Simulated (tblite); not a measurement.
Geometry relaxation, with input and output: C3H14N2Si3 (part 1 of 3)

The run: geometry relaxation of C3H14N2Si3. Method and program: GFN2-xTB geometry optimisation, gas phase (tblite 0.8.0).

It belongs to a series of runs on one base structure; here: Si replaced by C.

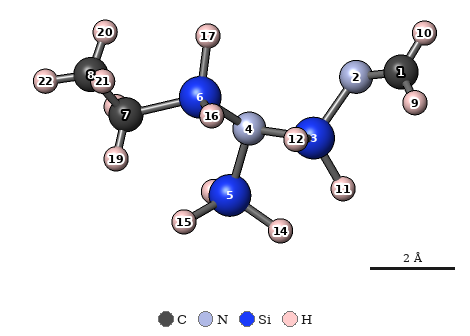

**Figure 1.** The structure as given in the input (ball-and-stick view, seen at a tilt; atoms are numbered from 1 in the order of the input). Bond lengths as drawn: C–C 1.53 Å, C–H 1.08 to 1.11 Å, C–N 1.29 Å, C–Si 1.85 Å, H–Si 1.46 to 1.49 Å and N–Si 1.76 to 1.82 Å.

## The input
```
{"job": {"kind": "relax", "xc": "GFN2-xTB", "basis": "xTB"}, "charge": 0, "multiplicity": 1}
C      3.799300     2.015200    -0.201700
N      2.833700     1.328600    -0.711100
Si     2.055700     0.053400     0.263500
N      0.604400    -0.575200    -0.634200
Si     0.467300    -2.312100    -0.266600
Si    -0.768700     0.409900    -0.145900
C     -2.403000    -0.462000    -0.203300
C     -3.460400     0.631200    -0.028500
H      4.173100     1.885300     0.807000
H      4.215600     2.778500    -0.867400
H      2.978200    -1.024500     0.595500
H      1.509900     0.733300     1.455500
H      0.201000    -3.097300    -1.487500
H      1.784000    -2.755100     0.222000
H     -0.578500    -2.619600     0.706700
H     -0.559000     0.877500     1.252400
H     -0.816800     1.623900    -0.979600
H     -2.562300    -0.935200    -1.180500
H     -2.485200    -1.248400     0.556900
H     -3.261400     1.368400    -0.815700
H     -3.259100     1.142200     0.937100
H     -4.478500     0.201500    -0.077000
```

The first line tells a small driver script what to run in tblite; the rest is the geometry in Å.

Run as:
```bash
OMP_NUM_THREADS=1 python <driver script> task.json out
```

## What the program printed
```
step      E/eV     max force
  0    -669.59608    2.757
  1    -669.76989    2.379
  2    -669.88276    0.823
  3    -669.93842    0.725
  4    -669.99764    0.535
  5    -670.03301    0.512
  6    -670.07729    0.667
  7    -670.13407    0.571
  8    -670.18465    0.617
  9    -670.22465    0.605
 10    -670.26027    0.410
 11    -670.28964    0.488
 12    -670.32048    0.423
 13    -670.35087    0.455
 14    -670.37500    0.363
 15    -670.39455    0.281
 16    -670.41187    0.243
 17    -670.42465    0.191
 18    -670.43465    0.223
 19    -670.44426    0.271
 20    -670.45567    0.349
 21    -670.47073    0.318
 22    -670.48721    0.336
 23    -670.50097    0.272
 24    -670.51147    0.263
 25    -670.51934    0.198
 26    -670.52578    0.190
 27    -670.53260    0.170
 28    -670.53964    0.201
 29    -670.54607    0.172
 30    -670.55130    0.196
 31    -670.55513    0.176
 32    -670.55827    0.161
 33    -670.56167    0.141
 34    -670.56565    0.155
 35    -670.56871    0.144
 36    -670.57212    0.139
 37    -670.57584    0.164
 38    -670.57953    0.146
 39    -670.58254    0.115
 40    -670.58450    0.090
 41    -670.58571    0.066
 42    -670.58663    0.064
 43    -670.58767    0.080
 44    -670.58888    0.075
 45    -670.58988    0.072
 46    -670.59049    0.054
 47    -670.59102    0.052
 48    -670.59176    0.074
 49    -670.59282    0.092
 50    -670.59396    0.075
 51    -670.59489    0.074
 52    -670.59571    0.082
 53    -670.59670    0.102
 54    -670.59797    0.122
 55    -670.59929    0.087
 56    -670.60042    0.066
 57    -670.60137    0.066
 58    -670.60233    0.091
 59    -670.60338    0.088
 60    -670.60431    0.058
 61    -670.60509    0.060
 62    -670.60587    0.094
 63    -670.60687    0.091
 64    -670.60822    0.129
 65    -670.61028    0.100
 66    -670.61249    0.129
 67    -670.61456    0.114
 68    -670.61611    0.140
 69    -670.61735    0.072
 70    -670.61858    0.127
 71    -670.62035    0.174
 72    -670.62290    0.144
 73    -670.62545    0.123
 74    -670.62852    0.102
 75    -670.62911    0.298
 76    -670.63234    0.193
 77    -670.63400    0.100
 78    -670.63774    0.228
 79    -670.63891    0.129
 80    -670.63992    0.069
 81    -670.64143    0.121
 82    -670.64200    0.063
 83    -670.64291    0.044
 84    -670.64354    0.046
 85    -670.64399    0.052
 86    -670.64439    0.068
 87    -670.64481    0.068
 88    -670.64520    0.056
 89    -670.64550    0.030
 90    -670.64572    0.039
 91    -670.64596    0.041
 92    -670.64625    0.038
 93    -670.64675    0.033
 94    -670.64700    0.037
 95    -670.64724    0.035
 96    -670.64743    0.031
 97    -670.64770    0.034
 98    -670.64796    0.033
 99    -670.64818    0.026
100    -670.64831    0.043
101    -670.64842    0.032
102    -670.64857    0.046
103    -670.64877    0.031
104    -670.64907    0.031
105    -670.64919    0.034
106    -670.64941    0.027
107    -670.64960    0.030
108    -670.64982    0.030
109    -670.65000    0.038
110    -670.65020    0.054
111    -670.65046    0.050
112    -670.65076    0.039
113    -670.65099    0.022
114    -670.65111    0.020
115    -670.65117    0.018
116    -670.65124    0.018
117    -670.65133    0.021
118    -670.65144    0.020
119    -670.65153    0.029
120    -670.65158    0.018
121    -670.65162    0.012
122    -670.65166    0.014
123    -670.65170    0.014
124    -670.65175    0.019
125    -670.65180    0.021
126    -670.65184    0.018
127    -670.65189    0.014
128    -670.65194    0.014
129    -670.65201    0.017
130    -670.65207    0.020
131    -670.65214    0.020
132    -670.65220    0.016
133    -670.65228    0.019
134    -670.65236    0.020
135    -670.65243    0.021
136    -670.65250    0.020
137    -670.65260    0.021
138    -670.65275    0.034
139    -670.65296    0.038
140    -670.65317    0.032
141    -670.65334    0.027
142    -670.65349    0.029
143    -670.65363    0.039
144    -670.65376    0.035
145    -670.65386    0.020
146    -670.65392    0.031
147    -670.65396    0.019
148    -670.65401    0.024
149    -670.65410    0.032
150    -670.65417    0.018
151    -670.65424    0.016
152    -670.65430    0.014
153    -670.65438    0.014
154    -670.65443    0.014
155    -670.65449    0.016
156    -670.65453    0.024
157    -670.65458    0.024
158    -670.65462    0.017
159    -670.65465    0.011
160    -670.65467    0.011
161    -670.65469    0.009
```

## Trajectory as extended XYZ (Å, eV, eV/Å), 22 of the 162 frames kept, from step=0 to step=161
```
22
Properties=species:S:1:pos:R:3:forces:R:3 step=0 energy=-669.59608
C     3.7993    2.0152   -0.2017   -1.9650  -0.9550  -1.6810
N     2.8337    1.3286   -0.7111    1.3530   0.2680   1.6900
Si    2.0557    0.0534    0.2635   -0.6170   0.8690  -1.1970
N     0.6044   -0.5752   -0.6342    0.8100  -0.2800   1.7790
Si    0.4673   -2.3121   -0.2666    0.1370   0.0880  -0.6700
Si   -0.7687    0.4099   -0.1459    1.0010   0.3950  -0.1700
C    -2.4030   -0.4620   -0.2033   -0.6940  -0.3150  -0.3240
C    -3.4604    0.6312   -0.0285    0.3810  -0.1360   0.3830
H     4.1731    1.8853    0.8070    0.1520   0.1090  -0.0300
H     4.2156    2.7785   -0.8674    0.0900  -0.1660   0.4640
H     2.9782   -1.0245    0.5955    0.0860   0.2060  -0.0150
H     1.5099    0.7333    1.4555    0.4870  -0.2530   0.0180
H     0.2010   -3.0973   -1.4875   -0.0460   0.3210   0.0690
H     1.7840   -2.7551    0.2220   -0.3240  -0.1790  -0.0120
H    -0.5785   -2.6196    0.7067    0.1000  -0.0220   0.0920
H    -0.5590    0.8775    1.2524   -0.3490  -0.0390  -0.1480
H    -0.8168    1.6239   -0.9796    0.1680  -0.1580  -0.0450
H    -2.5623   -0.9352   -1.1805    0.0490  -0.0340   0.2520
H    -2.4852   -1.2484    0.5569   -0.1580   0.2780  -0.1830
H    -3.2614    1.3684   -0.8157   -0.6260  -0.2070   0.2170
H    -3.2591    1.1422    0.9371   -0.5600  -0.3540  -0.5570
H    -4.4785    0.2015   -0.0770    0.5260   0.5650   0.0690
22
Properties=species:S:1:pos:R:3:forces:R:3 step=8 energy=-670.18465
C     3.7593    2.0085   -0.2606    0.2610   0.1700   0.1610
N     2.8295    1.3191   -0.7323   -0.2330  -0.2810   0.4970
Si    2.0834    0.1085    0.3013   -0.1630  -0.0960  -0.2020
N     0.6289   -0.6421   -0.3056    0.2890   0.1630  -0.0570
Si    0.4757   -2.3858   -0.2904    0.1070   0.2250  -0.0670
Si   -0.7355    0.4243   -0.1479   -0.0190  -0.0760   0.0710
C    -2.3998   -0.4534   -0.2579   -0.3250   0.2750   0.0990
C    -3.4583    0.6294   -0.0415   -0.3600  -0.0050  -0.0720
H     4.1897    1.9266    0.7555   -0.2550  -0.0710  -0.2840
H     4.2246    2.7758   -0.8643    0.0170   0.0760  -0.2390
H     3.0366   -0.9506    0.5612    0.2380  -0.1330  -0.0260
H     1.6927    0.7121    1.5717    0.1400   0.1370   0.1450
H     0.1505   -2.9776   -1.6020    0.0360   0.2470   0.1570
H     1.7480   -2.8805    0.2230    0.0410  -0.1720  -0.1190
H    -0.5402   -2.6439    0.7119   -0.2400  -0.2850   0.0950
H    -0.6941    0.9096    1.2405   -0.0500   0.1940   0.0720
H    -0.6955    1.5796   -1.0576    0.1500  -0.1650  -0.0390
H    -2.5645   -0.9806   -1.1959   -0.0210   0.1370  -0.0440
H    -2.5137   -1.1943    0.5321    0.0770  -0.0180  -0.0050
H    -3.4117    1.3940   -0.8211    0.1420  -0.0810   0.2080
H    -3.3409    1.1025    0.9378    0.1660  -0.0180  -0.2850
H    -4.4752    0.2381   -0.0604    0.0020  -0.2220  -0.0650
22
Properties=species:S:1:pos:R:3:forces:R:3 step=15 energy=-670.39455
C     3.7389    2.0296   -0.3052    0.0910  -0.0010   0.1570
N     2.7809    1.3050   -0.6501   -0.1330  -0.0680  -0.1150
Si    2.1415    0.0835    0.4282   -0.0870   0.0770  -0.2530
N     0.6563   -0.6433   -0.1120    0.0170   0.0090   0.0850
Si    0.4824   -2.3759   -0.2449    0.0030   0.0350  -0.0770
Si   -0.7302    0.4218   -0.1024    0.0010   0.0550   0.0030
C    -2.4261   -0.4094   -0.2844   -0.1260   0.0110   0.0630
C    -3.5361    0.6132   -0.0703    0.0020   0.1610   0.0530
H     4.1874    1.9711    0.6911    0.1370   0.1590   0.0000
H     4.1914    2.7582   -0.9757   -0.2170  -0.1230  -0.0840
H     3.1661   -0.9371    0.5136    0.0950  -0.2490   0.0320
H     1.9197    0.7272    1.7141   -0.0690   0.0010   0.2720
H     0.1261   -2.7401   -1.6220    0.0050   0.0870   0.0490
H     1.7176   -3.0542    0.1465    0.0410   0.0940  -0.0420
H    -0.5593   -2.7929    0.6894   -0.1030  -0.0710   0.0430
H    -0.8209    1.0341    1.2396    0.1250   0.0800  -0.0360
H    -0.5147    1.4409   -1.1342   -0.0080   0.0000  -0.0060
H    -2.5831   -0.9273   -1.2264    0.1200   0.0130  -0.0980
H    -2.5258   -1.1538    0.5029    0.0110  -0.1790  -0.0030
H    -3.5065    1.4097   -0.8090    0.0190  -0.1000  -0.1730
H    -3.3814    1.0923    0.8908   -0.1410   0.0170   0.1590
H    -4.5344    0.1665   -0.0820    0.2170  -0.0090  -0.0300
22
Properties=species:S:1:pos:R:3:forces:R:3 step=23 energy=-670.50097
C     3.7092    2.0352   -0.3326   -0.0950  -0.0260  -0.0010
N     2.7567    1.2590   -0.5583   -0.0430  -0.0460  -0.1260
Si    2.1680    0.0374    0.5265   -0.1060  -0.0200  -0.0440
N     0.6423   -0.6461    0.0471   -0.0670  -0.0840  -0.0070
Si    0.4536   -2.3619   -0.2150   -0.0020   0.0420  -0.1790
Si   -0.7184    0.4465   -0.0627    0.1880   0.0970   0.0940
C    -2.4110   -0.3895   -0.2514    0.0940  -0.0300  -0.0440
C    -3.5432    0.6139   -0.0655   -0.0070  -0.0830  -0.0480
H     4.2411    2.0880    0.6238    0.0420   0.0890  -0.0860
H     4.0440    2.7096   -1.1165   -0.0050   0.0150   0.0330
H     3.1669   -1.0179    0.5077    0.0580  -0.1350   0.0390
H     2.0029    0.6324    1.8441   -0.0350  -0.0030   0.2700
H     0.0980   -2.5533   -1.6321   -0.0120  -0.0340   0.1310
H     1.7278   -3.0290    0.0713   -0.1060   0.0540   0.0080
H    -0.5980   -2.8996    0.6648    0.1130   0.0640  -0.0650
H    -0.7575    1.1857    1.2110    0.0140   0.0620   0.0010
H    -0.4558    1.3733   -1.1777   -0.0750  -0.0560   0.0560
H    -2.5033   -0.8270   -1.2431    0.0130  -0.0170  -0.1250
H    -2.5389   -1.2233    0.4380    0.0610   0.0860   0.1450
H    -3.5006    1.3550   -0.8611   -0.0470   0.0540   0.1080
H    -3.4905    1.1251    0.8958    0.1110  -0.0570  -0.1150
H    -4.5036    0.1060   -0.1167   -0.0960   0.0280  -0.0440
22
Properties=species:S:1:pos:R:3:forces:R:3 step=31 energy=-670.55513
C     3.6540    2.0290   -0.3706    0.0110   0.0470   0.0090
N     2.7325    1.1986   -0.5059   -0.0240  -0.0180   0.0340
Si    2.1778   -0.0029    0.6168   -0.0750  -0.0270  -0.0350
N     0.6310   -0.6385    0.1325   -0.0430  -0.0370  -0.0280
Si    0.4363   -2.3285   -0.2421   -0.0060  -0.0150  -0.0420
Si   -0.7000    0.4803   -0.0102    0.1390   0.0990  -0.0410
C    -2.3753   -0.3749   -0.2555    0.1070   0.0340   0.0170
C    -3.5387    0.5935   -0.0910    0.0360   0.0090  -0.0060
H     4.2478    2.1785    0.5371   -0.0560  -0.0380   0.0530
H     3.9246    2.6816   -1.1960   -0.0680  -0.0170  -0.1030
H     3.1391   -1.0958    0.5432    0.0610  -0.0060   0.0500
H     2.0282    0.5216    1.9744    0.0300   0.0110   0.0640
H     0.0531   -2.4918   -1.6488    0.0080   0.0140   0.0360
H     1.7111   -2.9850    0.0332    0.0000  -0.0380  -0.0390
H    -0.5829   -2.9217    0.6293   -0.0200   0.0350   0.0070
H    -0.6928    1.3102    1.2064   -0.0560  -0.0420   0.0000
H    -0.4659    1.3361   -1.1790    0.0270   0.0890  -0.0380
H    -2.4155   -0.7942   -1.2608   -0.0100  -0.1050   0.0240
H    -2.4873   -1.2041    0.4414   -0.0420  -0.0080   0.0110
H    -3.5052    1.3540   -0.8672    0.0050   0.0280   0.0110
H    -3.4864    1.0952    0.8719   -0.0350  -0.0140   0.0130
H    -4.4958    0.0781   -0.1617    0.0100   0.0010   0.0020
22
Properties=species:S:1:pos:R:3:forces:R:3 step=38 energy=-670.57953
C     3.6014    2.0241   -0.3867   -0.1170  -0.0800  -0.0370
N     2.7003    1.1637   -0.4626    0.0170   0.0020  -0.0030
Si    2.1747   -0.0353    0.6690    0.0320  -0.0100   0.0670
N     0.6281   -0.6330    0.1405    0.0070   0.0410   0.0220
Si    0.4265   -2.3170   -0.2556   -0.0310   0.0580  -0.0170
Si   -0.6712    0.5226   -0.0229    0.0780   0.0280  -0.0050
C    -2.3347   -0.3581   -0.2570    0.0520  -0.0250   0.0210
C    -3.5149    0.5909   -0.1071    0.0080  -0.0090   0.0130
H     4.2075    2.2164    0.5050   -0.0160   0.0510  -0.0510
H     3.8134    2.6349   -1.2627    0.0370   0.0230   0.0720
H     3.1502   -1.1231    0.6020   -0.0230   0.0450   0.0090
H     2.0573    0.4601    2.0482   -0.0220  -0.0120  -0.0610
H     0.0312   -2.4617   -1.6538   -0.0310   0.0120  -0.0950
H     1.6958   -2.9899   -0.0201    0.0700  -0.0570   0.0050
H    -0.5900   -2.9049    0.6136   -0.0680  -0.0300   0.0750
H    -0.6938    1.3460    1.2048    0.0000  -0.0750  -0.0970
H    -0.4411    1.3853   -1.1960    0.0300  -0.0080   0.0780
H    -2.3626   -0.8320   -1.2385   -0.0440   0.0360  -0.0320
H    -2.4499   -1.1658    0.4642    0.0390  -0.0090   0.0720
H    -3.4936    1.3734   -0.8610    0.0500  -0.0080  -0.0230
H    -3.4860    1.0659    0.8696   -0.0230   0.0350   0.0210
H    -4.4587    0.0568   -0.1954   -0.0440  -0.0080  -0.0330
```

Time and hardware: the GFN2-xTB geometry optimisation behind this (22 atoms in its input) took 1.8 s of wall time on one thread of Arm Neoverse V1, with a peak memory of 0.18 GiB. The host was shared with other jobs, which can slow a run.
